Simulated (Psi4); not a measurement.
## Single-point calculation, with input and output: SiCl₃ (charge +1)

SiCl₃, charge +1, computed with CAM-B3LYP/6-31G*, RKS (Psi4 1.11).

The geometry comes from this level: PBE0-D4/def2-TZVP.

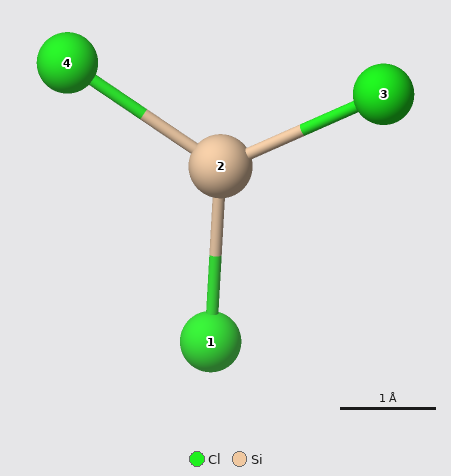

Figure 1. The structure as given in the input (ball-and-stick view, seen at a tilt; atoms are numbered from 1 in the order of the input). Bond lengths as drawn: Cl–Si 1.95 Å.

**Results in brief**

| quantity | value |
| --- | --- |
| outcome | converged |
| total energy | −1669.787969 hartree |
| basis functions | 72 |
| HOMO | −16.95 eV |
| LUMO | −7.46 eV |
| hardware | 1 thread of Intel Xeon @ 2.50GHz (Skylake/Cascade Lake), 16 GiB of memory available, shared host |
| wall time | 5.4 s |
| peak memory | 0.27 GiB |

These settings are looser than, or depart from, a standard set-up, so the numbers are not reference values for this system.

**Input file (job.inp)**
```
memory 1.6 GB

molecule geom {
  1 1
  Cl    -2.94041385    -1.17597657     1.87252962
  Si     0.00000000    -0.00018897    -0.00018897
  Cl     3.34859469    -1.26536061     0.84943189
  Cl    -0.40818084     2.44152615    -2.72177254
  units au
  symmetry c1
}

set globals {
  basis 6-31G*
  reference rks
  puream true
  scf_type pk
  dft_radial_points 15
  dft_spherical_points 26
}

result = energy('cam-b3lyp')
```

Command:
```bash
psi4 -n 1 job.inp job.out
```

**Output**
```
Psi4 1.11 release

   => Loading Basis Set <=

    Name: 6-31G*
    Role: ORBITAL
    Keyword: BASIS

         ---------------------------------------------------------
                                   SCF
                              RKS Reference
                        1 Threads,   1525 MiB Core
         ---------------------------------------------------------

  ==> Geometry <==

    Molecular point group: c1
    Full point group: C1

    Geometry (in Bohr), charge = 1, multiplicity = 1:

       Center              X                  Y                   Z               Mass
    ------------   -----------------  -----------------  -----------------  -----------------
         CL          -2.940413850000    -1.175986513029     1.872519676971    34.968852682000
         SI           0.000000000000    -0.000198913029    -0.000198913029    27.976926534650
         CL           3.348594690000    -1.265370553029     0.849421946971    34.968852682000
         CL          -0.408180840000     2.441516206971    -2.721782483029    34.968852682000

  Running in c1 symmetry.

  Rotational constants: A =      0.08479  B =      0.08479  C =      0.04239 [cm^-1]
  Rotational constants: A =   2542.00612  B =   2541.86941  C =   1270.96889 [MHz]
  Nuclear repulsion =  330.127151137488966

  Charge       = 1
  Multiplicity = 1
  Electrons    = 64
  Nalpha       = 32
  Nbeta        = 32

  ==> Algorithm <==

  SCF Algorithm Type is PK.
  DIIS enabled.
  MOM disabled.
  Fractional occupation disabled.
  Guess Type is SAD.
  Energy threshold   = 1.00e-06
  Density threshold  = 1.00e-06
  Integral threshold = 1.00e-12

  ==> Primary Basis <==

  Basis Set: 6-31G*
    Blend: 6-31G*
    Number of shells: 32
    Number of basis functions: 72
    Number of Cartesian functions: 76
    Spherical Harmonics?: true
    Max angular momentum: 2

  ==> DFT Potential <==

   => LibXC <=

    Version 7.1.2

   => Composite Functional: CAM-B3LYP <=

    CAM-B3LYP Hyb-GGA Exchange-Correlation Functional

    Deriv               =              1
    GGA                 =           TRUE
    Meta                =          FALSE

    Exchange Hybrid     =           TRUE
    MP2 Hybrid          =          FALSE

   => Exchange Functionals <=

    0.3500         Becke 88 [omega = 0.3300]
    0.4600   Short-range recipe for B88 functional - erf [omega = 0.3300]

   => Exact (HF) Exchange <=

    0.4600            HF,LR [omega = 0.3300]
    0.1900               HF

   => Correlation Functionals <=

    0.1900   Vosko, Wilk & Nusair (VWN5)
    0.8100   Lee, Yang & Parr

   => LibXC Density Thresholds  <==

    XC_HYB_GGA_XC_CAM_B3LYP:  1.00E-14

   => Molecular Quadrature <=

    Radial Scheme          =       TREUTLER
    Pruning Scheme         =           NONE
    Nuclear Scheme         =       TREUTLER

    Blocking Scheme        =         OCTREE
    BS radius alpha        =              1
    Pruning alpha          =              1
    Radial Points          =             15
    Spherical Points       =             26
    Total Points           =           1486
    Total Blocks           =             23
    Max Points             =            152
    Max Functions          =             67
    Weights Tolerance      =       1.00E-15

  ==> Integral Setup <==

  Using in-core PK algorithm.
   Calculation information:
      Number of atoms:                   4
      Number of AO shells:              32
      Number of primitives:            108
      Number of atomic orbitals:        76
      Number of basis functions:        72

      Integral cutoff                 1.00e-12
      Number of threads:                 1

  Performing in-core PK
  Using 10363518 doubles for integral storage.
  We computed 115457 shell quartets total.
  Whereas there are 139656 unique shell quartets.

  Computing range-separated integrals for PK
  We computed 115457 wK shell quartets total.
  Whereas there are 139656 wK unique shell quartets.

  ==> DiskJK: Disk-Based J/K Matrices <==

    J tasked:                  Yes
    K tasked:                  Yes
    wK tasked:                 Yes
    Omega:               3.300E-01
    Memory [MiB]:             1141
    Schwarz Cutoff:          1E-12

  Cached 100.0% of DFT collocation blocks in 0.003 [GiB].

  Minimum eigenvalue in the overlap matrix is 1.9754864780E-02.
  Reciprocal condition number of the overlap matrix is 5.2419120807E-03.
    Using symmetric orthogonalization.

  ==> Pre-Iterations <==

  SCF Guess: Superposition of Atomic Densities via on-the-fly atomic UHF (no occupation information).

   -------------------------
    Irrep   Nso     Nmo
   -------------------------
     A         72      72
   -------------------------
    Total      72      72
   -------------------------

  ==> Iterations <==

                        Total Energy        Delta E     RMS |[F,P]|

   @RKS iter SAD: -1670.33602307589740   -1.67034e+03   0.00000e+00
   @RKS iter   1: -1669.74785741669757    5.88166e-01   3.43036e-03 DIIS/ADIIS
   @RKS iter   2: -1669.74798538622099   -1.27970e-04   3.61227e-03 DIIS/ADIIS
   @RKS iter   3: -1669.78785153355830   -3.98661e-02   1.73076e-04 DIIS/ADIIS
   @RKS iter   4: -1669.78795807895290   -1.06545e-04   5.01645e-05 DIIS
   @RKS iter   5: -1669.78796810663425   -1.00277e-05   1.10370e-05 DIIS
   @RKS iter   6: -1669.78796876377965   -6.57145e-07   1.47013e-06 DIIS
   @RKS iter   7: -1669.78796877743434   -1.36547e-08   6.23059e-07 DIIS
  Energy and wave function converged.

  ==> Post-Iterations <==

   Electrons on quadrature grid:
      Ntotal   =   64.0412247250 ; deviation = 4.122e-02

    Orbital Energies [Eh]
    ---------------------

    Doubly Occupied:

       1A   -101.853918     2A   -101.847527     3A   -101.844190
       4A    -66.595846     5A     -9.796496     6A     -9.790315
       7A     -9.787591     8A     -7.567831     9A     -7.560464
      10A     -7.558920    11A     -7.557669    12A     -7.557417
      13A     -7.553646    14A     -7.551998    15A     -7.551246
      16A     -7.548898    17A     -5.737731    18A     -4.096646
      19A     -4.093504    20A     -4.092254    21A     -1.213598
      22A     -1.170043    23A     -1.169797    24A     -0.843837
      25A     -0.744835    26A     -0.743473    27A     -0.697686
      28A     -0.660604    29A     -0.658623    30A     -0.643912
      31A     -0.643040    32A     -0.622807

    Virtual:

      33A     -0.274318    34A     -0.251173    35A     -0.110110
      36A     -0.103634    37A     -0.045288    38A      0.035205
      39A      0.042700    40A      0.061337    41A      0.189786
      42A      0.198209    43A      0.217212    44A      0.243678
      45A      0.249866    46A      0.297688    47A      0.299899
      48A      0.317988    49A      0.320216    50A      0.371088
      51A      0.373732    52A      0.381174    53A      0.482600
      54A      0.486311    55A      0.500160    56A      0.504679
      57A      0.522765    58A      0.666139    59A      0.682396
      60A      0.683890    61A      0.684172    62A      0.685062
      63A      0.685866    64A      0.700437    65A      0.749716
      66A      0.822467    67A      0.825211    68A      0.897871
      69A      0.907053    70A      1.057907    71A      1.182910
      72A      1.201007

    Final Occupation by Irrep:
              A
    DOCC [    32 ]
    NA   [    32 ]
    NB   [    32 ]

  @RKS Final Energy: -1669.78796877743434

   => Energetics <=

    Nuclear Repulsion Energy =            330.1271511374889656
    One-Electron Energy =               -2949.1724945284668138
    Two-Electron Energy =                1030.0240375023661272
    DFT Exchange-Correlation Energy =     -80.7666628888224949
    Empirical Dispersion Energy =           0.0000000000000000
    VV10 Nonlocal Energy =                  0.0000000000000000
    Total Energy =                      -1669.7879687774343438

Computation Completed

Properties will be evaluated at   0.000000,   0.000000,   0.000000 [a0]

Properties computed using the SCF density matrix

 Multipole Moments:

 ------------------------------------------------------------------------------------
     Multipole            Electronic (a.u.)      Nuclear  (a.u.)        Total (a.u.)
 ------------------------------------------------------------------------------------

 L = 1.  Multiply by 2.5417464519 to convert [e a0] to [Debye]
 Dipole X            :          0.0419691            0.0000000            0.0419691
 Dipole Y            :          0.0016683           -0.0000794            0.0015889
 Dipole Z            :         -0.0096587           -0.0000794           -0.0097381
 Magnitude           :                                                    0.0431134

 ------------------------------------------------------------------------------------

	total time  =          4 seconds =       0.07 minutes

    Psi4 run time: 0:00:04.06
```

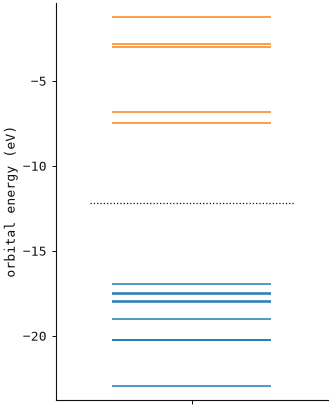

Figure 2. Orbital energies near the frontier; the dotted line parts filled from empty levels, and levels within 0.02 eV of each other stand side by side. Highest filled −16.95 eV, lowest empty −7.46 eV, 9.49 eV apart.
